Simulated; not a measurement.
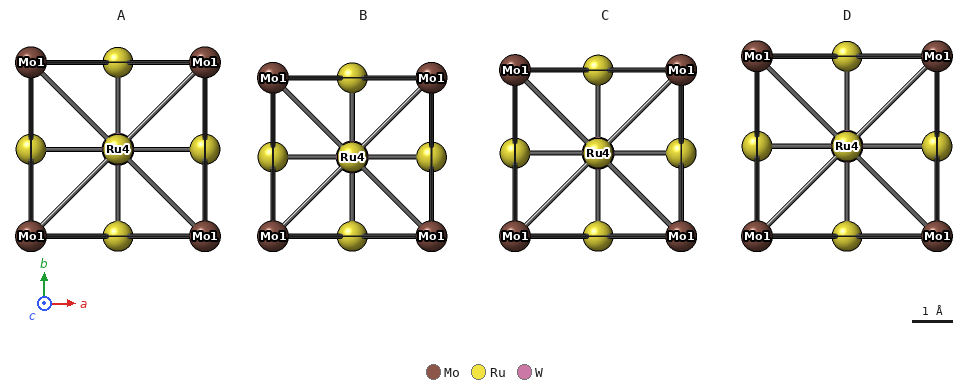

4 geometries from one relaxation of crystalline MoRu$_{3}$W (built on the cubic perovskite type) (coarse preliminary run), in shuffled order. A ball-and-stick model of the cell of the calculation, seen along the c axis.

Case: cubic perovskite type (Pm-3m, No. 221).

Theory: DFT PBE, scalar-relativistic, plane waves, PAW. Settings: plane-wave cutoff 420 eV; k-point mesh 4 × 4 × 4; occupations gaussian; smearing width 0.1 eV; no spin polarisation; cell and atoms relaxed; force threshold 0.04 eV/Å; at most 70 steps.

Question: Put them in the order of the run, from the start to the converged end.

Answer: B, C, A, D. They are steps 0, 1, 2, 7, at +10.164 eV per cell of the calculation, +3.561 eV per cell of the calculation, +0.632 eV per cell of the calculation relative to the last. After 5 accepted moves (7 points after the start) the energy has fallen by 10.164 eV per cell of the calculation. All forces vanish by symmetry, so only the cell relaxes. The pressure goes from 149.86 to 0.35 GPa. At 2 points the geometry stayed and the basis and grid were re-selected for the new cell (energy shift of 0.131 eV per cell of the calculation at most each time). The atoms keep their places relative to the cell (all moves are under 0.005 Å). Cell: a = b = c 4.042 → 4.590 Å (+13.6 %). Volume +46.5 %. Near-neighbour distances that change, for instance: Mo–Ru 2.858 → 3.246 Å, Ru–Ru 2.858 → 3.246 Å, Ru–W 2.021 → 2.295 Å. The space group stays Pm-3m (No. 221). Cost: 23 s on 1 thread of Arm Neoverse V1, with other jobs on the host, peak memory 0.39 GiB.

Limits of the set-up: the k-point mesh may be coarse for a cell with partly filled bands.
